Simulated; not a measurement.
```xyz
4
charge 0, multiplicity 2
Li   -1.5324   -1.2011   -0.9714
O    -0.3693   -0.2937   -0.2367
C     0.4993    0.3907    0.3163
C     1.4024    1.1041    0.8918
```

Describe the molecule in this file.

It has 4 atoms: 2 carbon, 1 lithium and 1 oxygen (C₂LiO). SMILES: `[Li][O]C#[C]`. This geometry has C∞v symmetry. It is an open-shell species. All atoms lie on one line. Coordination: 1 O linear; 1 C linear.

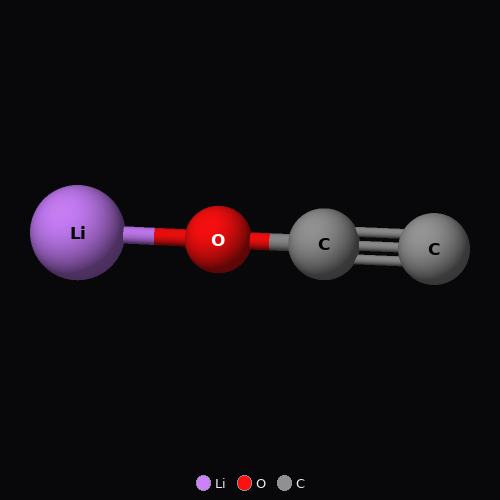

Simulated data, not a measurement (program: the program).

The wB97M-V/def2-TZVPP run behind this (4 atoms in its input) took 2.3 min (wall time) on 2 threads of Intel Xeon Platinum 8375C. The host was shared, and the program was a development build.
